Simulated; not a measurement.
# AlN2H4Cl: molecular dynamics (part 1 of 5)

System: AlN2H4Cl.
Method: RKS PBE/STO-3G.

It belongs to a series of runs on one base structure; here: dynamics from the start.

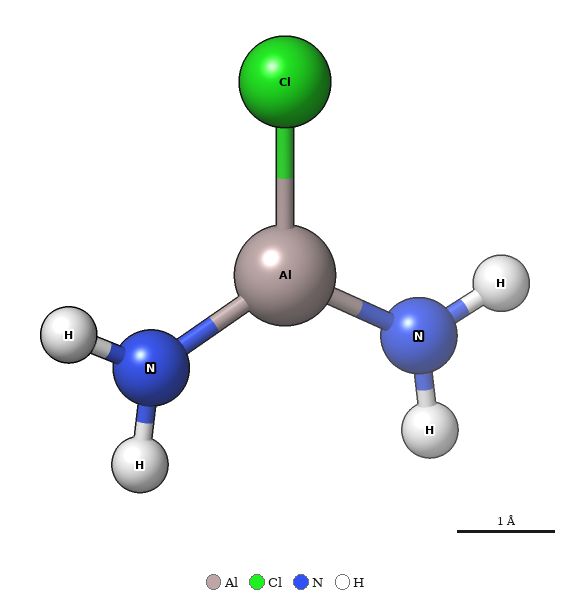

The starting structure (ball-and-stick view, seen at a tilt). Sticks mark near contacts.

**Summary**

```tsv
quantity	value
outcome	finished
mean temperature over the second half	250 K
trajectory	166 steps, 166 fs
ensemble	nve
temperature in the input	500.0 K
time step	1.0 fs
potential energy (last step)	−21899.3365 eV
mean-field energy (last step)	−21899.3365 eV
largest force (length of the vector) (last step)	2.686 eV/Å
hardware	1 thread of Arm Neoverse V2, 24 GiB of memory available, shared host
wall time	3.6 min
peak memory	0.082 GiB
```

So short a trajectory is not equilibrated.

**Input file**
```yaml
crystal:
  periodic: [false, false, false]
  atoms:
    - { symbol: Al, position_ang: [-0.003512, 0.03434, -0.0723] }
    - { symbol: Cl, position_ang: [-0.018537, 0.178467, 2.015387] }
    - { symbol: "N", position_ang: [1.518787, 0.095815, -0.896131] }
    - { symbol: H, position_ang: [1.65047, 0.024349, -1.926392] }
    - { symbol: H, position_ang: [2.445685, 0.187668, -0.432703] }
    - { symbol: "N", position_ang: [-1.514422, -0.136928, -0.901458] }
    - { symbol: H, position_ang: [-2.447828, -0.169555, -0.443222] }
    - { symbol: H, position_ang: [-1.630643, -0.214156, -1.933181] }
basis:
  gaussian: { orbitals: STO-3G }
hamiltonian:
  xc: pbe
md:
  timestep: 1.0
  n_steps: 166
  ensemble: nve
  temperature: 500.0
  initial_velocities: maxwell_boltzmann
  seed: 275045
```

Run as:
```bash
dft run input.yaml --threads 1 --pin off --max-ram 2048MiB --backend cpu --events-out ev --progress --plain --runs-dir out
```

**What the program printed**
```
Engine: dft, aarch64-unknown-linux-gnu
Functional definition: PBE
  parameter kappa = 0.804
  parameter beta = 0.06672455060314922
  exchange = pbe_x(kappa = kappa, mu = beta*pi^2/3)
  correlation = pbe_c(beta = beta)
424 factors; integrals over basis functions are off by at most 1.0e-5 eV
mean field evaluation 1: about -21895.1613 eV, gradient 3.7e1 eV
mean field evaluation 2: about -21888.7477 eV, gradient 6.0e1 eV
mean field evaluation 4: about -21899.6584 eV, gradient 1.2e0 eV
mean field evaluation 8: about -21899.6074 eV, gradient 3.6e-3 eV
mean field -21899.60741181 eV, -804.7957282970 hartree, gradient 1.5e-6 eV, S^2 0.000000; 0 other end points of the search recorded, 0 dependent functions left out
the calculation of the forces begins
reference -21899.60743586 eV, -804.7957291808 hartree; 24, 24 occupied and 8, 8 virtual orbitals, 424 factors
md step     0: t =     0.00 fs  T =   500.0 K  F+E_penalty+E_count = -21899.60741181 eV  E_kin = 0.387780 eV  conserved = -21899.21963181 eV  (22 SCF iters)
these checks for a lower state are left out or cut short: starts, cluster_reference, orbital_swaps, neighbouring_geometries, increment
424 factors; integrals over basis functions are off by at most 1.1e-5 eV
mean field evaluation 16: about -21899.6251 eV, gradient 4.9e-3 eV
mean field -21899.56879681 eV, -804.7943092219 hartree, gradient 1.4e-5 eV, S^2 0.000000; 0 other end points of the search recorded, 0 dependent functions left out
the calculation of the forces begins
reference -21899.56882085 eV, -804.7943101052 hartree; 24, 24 occupied and 8, 8 virtual orbitals, 424 factors
md step     1: t =     1.00 fs  T =   453.9 K  F+E_penalty+E_count = -21899.56879681 eV  E_kin = 0.351992 eV  conserved = -21899.21680516 eV  (26 SCF iters)
[... from here on the SCF iterations and repeated set-up lines of each step are left out, up to the last step ...]
md step     2: t =     2.00 fs  T =   366.8 K  F+E_penalty+E_count = -21899.49673966 eV  E_kin = 0.284494 eV  conserved = -21899.21224575 eV  (25 SCF iters)
md step     3: t =     3.00 fs  T =   309.3 K  F+E_penalty+E_count = -21899.45397863 eV  E_kin = 0.239844 eV  conserved = -21899.21413418 eV  (26 SCF iters)
md step     4: t =     4.00 fs  T =   259.9 K  F+E_penalty+E_count = -21899.41807939 eV  E_kin = 0.201605 eV  conserved = -21899.21647481 eV  (26 SCF iters)
md step     5: t =     5.00 fs  T =   183.5 K  F+E_penalty+E_count = -21899.35614212 eV  E_kin = 0.142295 eV  conserved = -21899.21384754 eV  (25 SCF iters)
md step     6: t =     6.00 fs  T =   119.5 K  F+E_penalty+E_count = -21899.30332173 eV  E_kin = 0.092692 eV  conserved = -21899.21062989 eV  (25 SCF iters)
md step     7: t =     7.00 fs  T =   122.0 K  F+E_penalty+E_count = -21899.30602326 eV  E_kin = 0.094656 eV  conserved = -21899.21136717 eV  (26 SCF iters)
md step     8: t =     8.00 fs  T =   178.3 K  F+E_penalty+E_count = -21899.35347706 eV  E_kin = 0.138282 eV  conserved = -21899.21519517 eV  (26 SCF iters)
md step     9: t =     9.00 fs  T =   223.0 K  F+E_penalty+E_count = -21899.39008700 eV  E_kin = 0.172972 eV  conserved = -21899.21711474 eV  (26 SCF iters)
md step    10: t =    10.00 fs  T =   227.5 K  F+E_penalty+E_count = -21899.39053561 eV  E_kin = 0.176455 eV  conserved = -21899.21408048 eV  (26 SCF iters)
md step    11: t =    11.00 fs  T =   239.2 K  F+E_penalty+E_count = -21899.39774393 eV  E_kin = 0.185517 eV  conserved = -21899.21222724 eV  (25 SCF iters)
md step    12: t =    12.00 fs  T =   283.9 K  F+E_penalty+E_count = -21899.43602594 eV  E_kin = 0.220177 eV  conserved = -21899.21584908 eV  (25 SCF iters)
md step    13: t =    13.00 fs  T =   309.7 K  F+E_penalty+E_count = -21899.45727799 eV  E_kin = 0.240178 eV  conserved = -21899.21709965 eV  (25 SCF iters)
md step    14: t =    14.00 fs  T =   294.0 K  F+E_penalty+E_count = -21899.44189084 eV  E_kin = 0.228010 eV  conserved = -21899.21388133 eV  (26 SCF iters)
md step    15: t =    15.00 fs  T =   286.1 K  F+E_penalty+E_count = -21899.43362803 eV  E_kin = 0.221861 eV  conserved = -21899.21176704 eV  (25 SCF iters)
md step    16: t =    16.00 fs  T =   321.4 K  F+E_penalty+E_count = -21899.46298857 eV  E_kin = 0.249296 eV  conserved = -21899.21369277 eV  (26 SCF iters)
md step    17: t =    17.00 fs  T =   366.5 K  F+E_penalty+E_count = -21899.50147404 eV  E_kin = 0.284272 eV  conserved = -21899.21720180 eV  (22 SCF iters)
md step    18: t =    18.00 fs  T =   361.8 K  F+E_penalty+E_count = -21899.49814248 eV  E_kin = 0.280624 eV  conserved = -21899.21751816 eV  (25 SCF iters)
md step    19: t =    19.00 fs  T =   305.8 K  F+E_penalty+E_count = -21899.45086554 eV  E_kin = 0.237203 eV  conserved = -21899.21366236 eV  (24 SCF iters)
md step    20: t =    20.00 fs  T =   257.1 K  F+E_penalty+E_count = -21899.41253469 eV  E_kin = 0.199368 eV  conserved = -21899.21316719 eV  (25 SCF iters)
md step    21: t =    21.00 fs  T =   223.5 K  F+E_penalty+E_count = -21899.38988720 eV  E_kin = 0.173341 eV  conserved = -21899.21654613 eV  (26 SCF iters)
md step    22: t =    22.00 fs  T =   159.6 K  F+E_penalty+E_count = -21899.33913466 eV  E_kin = 0.123786 eV  conserved = -21899.21534892 eV  (25 SCF iters)
md step    23: t =    23.00 fs  T =    83.2 K  F+E_penalty+E_count = -21899.27574177 eV  E_kin = 0.064500 eV  conserved = -21899.21124212 eV  (25 SCF iters)
md step    24: t =    24.00 fs  T =    60.6 K  F+E_penalty+E_count = -21899.25757364 eV  E_kin = 0.047010 eV  conserved = -21899.21056394 eV  (26 SCF iters)
md step    25: t =    25.00 fs  T =   106.0 K  F+E_penalty+E_count = -21899.29570710 eV  E_kin = 0.082246 eV  conserved = -21899.21346145 eV  (26 SCF iters)
md step    26: t =    26.00 fs  T =   170.3 K  F+E_penalty+E_count = -21899.34796547 eV  E_kin = 0.132091 eV  conserved = -21899.21587431 eV  (24 SCF iters)
md step    27: t =    27.00 fs  T =   213.1 K  F+E_penalty+E_count = -21899.37990290 eV  E_kin = 0.165235 eV  conserved = -21899.21466753 eV  (26 SCF iters)
md step    28: t =    28.00 fs  T =   253.9 K  F+E_penalty+E_count = -21899.40954510 eV  E_kin = 0.196905 eV  conserved = -21899.21264019 eV  (26 SCF iters)
md step    29: t =    29.00 fs  T =   318.1 K  F+E_penalty+E_count = -21899.46228882 eV  E_kin = 0.246673 eV  conserved = -21899.21561608 eV  (26 SCF iters)
md step    30: t =    30.00 fs  T =   359.6 K  F+E_penalty+E_count = -21899.49725784 eV  E_kin = 0.278885 eV  conserved = -21899.21837243 eV  (26 SCF iters)
md step    31: t =    31.00 fs  T =   335.9 K  F+E_penalty+E_count = -21899.47608573 eV  E_kin = 0.260508 eV  conserved = -21899.21557731 eV  (26 SCF iters)
md step    32: t =    32.00 fs  T =   288.0 K  F+E_penalty+E_count = -21899.43580965 eV  E_kin = 0.223359 eV  conserved = -21899.21245034 eV  (26 SCF iters)
md step    33: t =    33.00 fs  T =   269.4 K  F+E_penalty+E_count = -21899.42195916 eV  E_kin = 0.208957 eV  conserved = -21899.21300187 eV  (26 SCF iters)
md step    34: t =    34.00 fs  T =   275.3 K  F+E_penalty+E_count = -21899.42855993 eV  E_kin = 0.213506 eV  conserved = -21899.21505395 eV  (26 SCF iters)
md step    35: t =    35.00 fs  T =   270.5 K  F+E_penalty+E_count = -21899.42552198 eV  E_kin = 0.209812 eV  conserved = -21899.21570995 eV  (23 SCF iters)
md step    36: t =    36.00 fs  T =   245.9 K  F+E_penalty+E_count = -21899.40459397 eV  E_kin = 0.190712 eV  conserved = -21899.21388240 eV  (26 SCF iters)
md step    37: t =    37.00 fs  T =   231.4 K  F+E_penalty+E_count = -21899.39245898 eV  E_kin = 0.179492 eV  conserved = -21899.21296725 eV  (26 SCF iters)
md step    38: t =    38.00 fs  T =   236.6 K  F+E_penalty+E_count = -21899.39954686 eV  E_kin = 0.183535 eV  conserved = -21899.21601150 eV  (26 SCF iters)
md step    39: t =    39.00 fs  T =   216.1 K  F+E_penalty+E_count = -21899.38459641 eV  E_kin = 0.167636 eV  conserved = -21899.21696074 eV  (26 SCF iters)
md step    40: t =    40.00 fs  T =   156.3 K  F+E_penalty+E_count = -21899.33466179 eV  E_kin = 0.121252 eV  conserved = -21899.21340997 eV  (26 SCF iters)
md step    41: t =    41.00 fs  T =   111.4 K  F+E_penalty+E_count = -21899.29792714 eV  E_kin = 0.086372 eV  conserved = -21899.21155464 eV  (26 SCF iters)
md step    42: t =    42.00 fs  T =   115.4 K  F+E_penalty+E_count = -21899.30249458 eV  E_kin = 0.089492 eV  conserved = -21899.21300210 eV  (26 SCF iters)
md step    43: t =    43.00 fs  T =   147.8 K  F+E_penalty+E_count = -21899.32903160 eV  E_kin = 0.114640 eV  conserved = -21899.21439146 eV  (25 SCF iters)
md step    44: t =    44.00 fs  T =   184.2 K  F+E_penalty+E_count = -21899.35678237 eV  E_kin = 0.142846 eV  conserved = -21899.21393649 eV  (26 SCF iters)
md step    45: t =    45.00 fs  T =   232.7 K  F+E_penalty+E_count = -21899.39297304 eV  E_kin = 0.180465 eV  conserved = -21899.21250794 eV  (26 SCF iters)
md step    46: t =    46.00 fs  T =   311.9 K  F+E_penalty+E_count = -21899.45601119 eV  E_kin = 0.241921 eV  conserved = -21899.21409055 eV  (24 SCF iters)
md step    47: t =    47.00 fs  T =   390.3 K  F+E_penalty+E_count = -21899.52075637 eV  E_kin = 0.302677 eV  conserved = -21899.21807890 eV  (24 SCF iters)
md step    48: t =    48.00 fs  T =   406.5 K  F+E_penalty+E_count = -21899.53287066 eV  E_kin = 0.315262 eV  conserved = -21899.21760886 eV  (26 SCF iters)
md step    49: t =    49.00 fs  T =   366.3 K  F+E_penalty+E_count = -21899.49841558 eV  E_kin = 0.284114 eV  conserved = -21899.21430167 eV  (26 SCF iters)
md step    50: t =    50.00 fs  T =   321.1 K  F+E_penalty+E_count = -21899.46321136 eV  E_kin = 0.249019 eV  conserved = -21899.21419218 eV  (26 SCF iters)
md step    51: t =    51.00 fs  T =   279.2 K  F+E_penalty+E_count = -21899.43201614 eV  E_kin = 0.216568 eV  conserved = -21899.21544814 eV  (26 SCF iters)
md step    52: t =    52.00 fs  T =   222.0 K  F+E_penalty+E_count = -21899.38720470 eV  E_kin = 0.172184 eV  conserved = -21899.21502092 eV  (26 SCF iters)
md step    53: t =    53.00 fs  T =   158.0 K  F+E_penalty+E_count = -21899.33527377 eV  E_kin = 0.122507 eV  conserved = -21899.21276638 eV  (23 SCF iters)
md step    54: t =    54.00 fs  T =   128.6 K  F+E_penalty+E_count = -21899.31080509 eV  E_kin = 0.099724 eV  conserved = -21899.21108133 eV  (26 SCF iters)
md step    55: t =    55.00 fs  T =   157.8 K  F+E_penalty+E_count = -21899.33616473 eV  E_kin = 0.122375 eV  conserved = -21899.21378961 eV  (25 SCF iters)
md step    56: t =    56.00 fs  T =   199.8 K  F+E_penalty+E_count = -21899.37215877 eV  E_kin = 0.154942 eV  conserved = -21899.21721724 eV  (25 SCF iters)
md step    57: t =    57.00 fs  T =   202.6 K  F+E_penalty+E_count = -21899.37230942 eV  E_kin = 0.157148 eV  conserved = -21899.21516100 eV  (26 SCF iters)
md step    58: t =    58.00 fs  T =   194.3 K  F+E_penalty+E_count = -21899.36325185 eV  E_kin = 0.150657 eV  conserved = -21899.21259490 eV  (26 SCF iters)
md step    59: t =    59.00 fs  T =   214.0 K  F+E_penalty+E_count = -21899.38025514 eV  E_kin = 0.165997 eV  conserved = -21899.21425838 eV  (26 SCF iters)
md step    60: t =    60.00 fs  T =   240.0 K  F+E_penalty+E_count = -21899.40194604 eV  E_kin = 0.186111 eV  conserved = -21899.21583466 eV  (26 SCF iters)
md step    61: t =    61.00 fs  T =   244.2 K  F+E_penalty+E_count = -21899.40417295 eV  E_kin = 0.189381 eV  conserved = -21899.21479244 eV  (26 SCF iters)
md step    62: t =    62.00 fs  T =   244.1 K  F+E_penalty+E_count = -21899.40172551 eV  E_kin = 0.189294 eV  conserved = -21899.21243126 eV  (26 SCF iters)
md step    63: t =    63.00 fs  T =   279.0 K  F+E_penalty+E_count = -21899.42872125 eV  E_kin = 0.216385 eV  conserved = -21899.21233624 eV  (25 SCF iters)
md step    64: t =    64.00 fs  T =   346.3 K  F+E_penalty+E_count = -21899.48448097 eV  E_kin = 0.268595 eV  conserved = -21899.21588637 eV  (25 SCF iters)
md step    65: t =    65.00 fs  T =   388.9 K  F+E_penalty+E_count = -21899.51905114 eV  E_kin = 0.301597 eV  conserved = -21899.21745382 eV  (24 SCF iters)
md step    66: t =    66.00 fs  T =   381.6 K  F+E_penalty+E_count = -21899.51071486 eV  E_kin = 0.295957 eV  conserved = -21899.21475780 eV  (26 SCF iters)
md step    67: t =    67.00 fs  T =   360.6 K  F+E_penalty+E_count = -21899.49404452 eV  E_kin = 0.279653 eV  conserved = -21899.21439104 eV  (25 SCF iters)
md step    68: t =    68.00 fs  T =   334.4 K  F+E_penalty+E_count = -21899.47577796 eV  E_kin = 0.259343 eV  conserved = -21899.21643448 eV  (25 SCF iters)
md step    69: t =    69.00 fs  T =   275.3 K  F+E_penalty+E_count = -21899.42946451 eV  E_kin = 0.213494 eV  conserved = -21899.21597072 eV  (25 SCF iters)
md step    70: t =    70.00 fs  T =   190.1 K  F+E_penalty+E_count = -21899.36087168 eV  E_kin = 0.147441 eV  conserved = -21899.21343044 eV  (26 SCF iters)
md step    71: t =    71.00 fs  T =   124.3 K  F+E_penalty+E_count = -21899.30785589 eV  E_kin = 0.096394 eV  conserved = -21899.21146187 eV  (25 SCF iters)
md step    72: t =    72.00 fs  T =   112.4 K  F+E_penalty+E_count = -21899.29952856 eV  E_kin = 0.087167 eV  conserved = -21899.21236145 eV  (23 SCF iters)
md step    73: t =    73.00 fs  T =   138.3 K  F+E_penalty+E_count = -21899.32239511 eV  E_kin = 0.107262 eV  conserved = -21899.21513315 eV  (26 SCF iters)
md step    74: t =    74.00 fs  T =   159.9 K  F+E_penalty+E_count = -21899.33898768 eV  E_kin = 0.124005 eV  conserved = -21899.21498248 eV  (25 SCF iters)
md step    75: t =    75.00 fs  T =   180.6 K  F+E_penalty+E_count = -21899.35272586 eV  E_kin = 0.140044 eV  conserved = -21899.21268160 eV  (26 SCF iters)
md step    76: t =    76.00 fs  T =   229.4 K  F+E_penalty+E_count = -21899.39243436 eV  E_kin = 0.177893 eV  conserved = -21899.21454175 eV  (26 SCF iters)
md step    77: t =    77.00 fs  T =   278.3 K  F+E_penalty+E_count = -21899.43292977 eV  E_kin = 0.215860 eV  conserved = -21899.21706941 eV  (26 SCF iters)
md step    78: t =    78.00 fs  T =   286.2 K  F+E_penalty+E_count = -21899.43777028 eV  E_kin = 0.221990 eV  conserved = -21899.21578028 eV  (26 SCF iters)
md step    79: t =    79.00 fs  T =   270.7 K  F+E_penalty+E_count = -21899.42315263 eV  E_kin = 0.209918 eV  conserved = -21899.21323463 eV  (25 SCF iters)
md step    80: t =    80.00 fs  T =   275.2 K  F+E_penalty+E_count = -21899.42623108 eV  E_kin = 0.213404 eV  conserved = -21899.21282658 eV  (26 SCF iters)
md step    81: t =    81.00 fs  T =   306.1 K  F+E_penalty+E_count = -21899.45265996 eV  E_kin = 0.237395 eV  conserved = -21899.21526538 eV  (25 SCF iters)
md step    82: t =    82.00 fs  T =   323.4 K  F+E_penalty+E_count = -21899.46770097 eV  E_kin = 0.250808 eV  conserved = -21899.21689317 eV  (25 SCF iters)
md step    83: t =    83.00 fs  T =   305.9 K  F+E_penalty+E_count = -21899.45142242 eV  E_kin = 0.237223 eV  conserved = -21899.21419965 eV  (26 SCF iters)
md step    84: t =    84.00 fs  T =   295.2 K  F+E_penalty+E_count = -21899.44171651 eV  E_kin = 0.228907 eV  conserved = -21899.21280949 eV  (24 SCF iters)
md step    85: t =    85.00 fs  T =   308.6 K  F+E_penalty+E_count = -21899.45596269 eV  E_kin = 0.239333 eV  conserved = -21899.21662968 eV  (26 SCF iters)
md step    86: t =    86.00 fs  T =   291.2 K  F+E_penalty+E_count = -21899.44350149 eV  E_kin = 0.225881 eV  conserved = -21899.21762072 eV  (26 SCF iters)
md step    87: t =    87.00 fs  T =   224.4 K  F+E_penalty+E_count = -21899.38824902 eV  E_kin = 0.174026 eV  conserved = -21899.21422270 eV  (25 SCF iters)
md step    88: t =    88.00 fs  T =   162.6 K  F+E_penalty+E_count = -21899.33769354 eV  E_kin = 0.126108 eV  conserved = -21899.21158529 eV  (25 SCF iters)
md step    89: t =    89.00 fs  T =   152.5 K  F+E_penalty+E_count = -21899.33091533 eV  E_kin = 0.118269 eV  conserved = -21899.21264621 eV  (25 SCF iters)
md step    90: t =    90.00 fs  T =   177.2 K  F+E_penalty+E_count = -21899.35289060 eV  E_kin = 0.137453 eV  conserved = -21899.21543716 eV  (25 SCF iters)
md step    91: t =    91.00 fs  T =   193.4 K  F+E_penalty+E_count = -21899.36502072 eV  E_kin = 0.149965 eV  conserved = -21899.21505581 eV  (22 SCF iters)
md step    92: t =    92.00 fs  T =   210.6 K  F+E_penalty+E_count = -21899.37503890 eV  E_kin = 0.163372 eV  conserved = -21899.21166734 eV  (26 SCF iters)
md step    93: t =    93.00 fs  T =   276.3 K  F+E_penalty+E_count = -21899.42753833 eV  E_kin = 0.214273 eV  conserved = -21899.21326564 eV  (26 SCF iters)
md step    94: t =    94.00 fs  T =   361.2 K  F+E_penalty+E_count = -21899.49846841 eV  E_kin = 0.280109 eV  conserved = -21899.21835960 eV  (26 SCF iters)
md step    95: t =    95.00 fs  T =   384.6 K  F+E_penalty+E_count = -21899.51639249 eV  E_kin = 0.298317 eV  conserved = -21899.21807512 eV  (26 SCF iters)
md step    96: t =    96.00 fs  T =   344.8 K  F+E_penalty+E_count = -21899.48149916 eV  E_kin = 0.267439 eV  conserved = -21899.21406031 eV  (26 SCF iters)
md step    97: t =    97.00 fs  T =   306.8 K  F+E_penalty+E_count = -21899.45039029 eV  E_kin = 0.237965 eV  conserved = -21899.21242498 eV  (26 SCF iters)
md step    98: t =    98.00 fs  T =   299.6 K  F+E_penalty+E_count = -21899.44715940 eV  E_kin = 0.232329 eV  conserved = -21899.21483030 eV  (26 SCF iters)
md step    99: t =    99.00 fs  T =   283.7 K  F+E_penalty+E_count = -21899.43725835 eV  E_kin = 0.220030 eV  conserved = -21899.21722885 eV  (25 SCF iters)
md step   100: t =   100.00 fs  T =   224.5 K  F+E_penalty+E_count = -21899.38877526 eV  E_kin = 0.174100 eV  conserved = -21899.21467495 eV  (26 SCF iters)
md step   101: t =   101.00 fs  T =   168.7 K  F+E_penalty+E_count = -21899.34113730 eV  E_kin = 0.130821 eV  conserved = -21899.21031595 eV  (26 SCF iters)
md step   102: t =   102.00 fs  T =   180.8 K  F+E_penalty+E_count = -21899.35323721 eV  E_kin = 0.140200 eV  conserved = -21899.21303677 eV  (26 SCF iters)
md step   103: t =   103.00 fs  T =   219.3 K  F+E_penalty+E_count = -21899.38793582 eV  E_kin = 0.170064 eV  conserved = -21899.21787207 eV  (26 SCF iters)
```
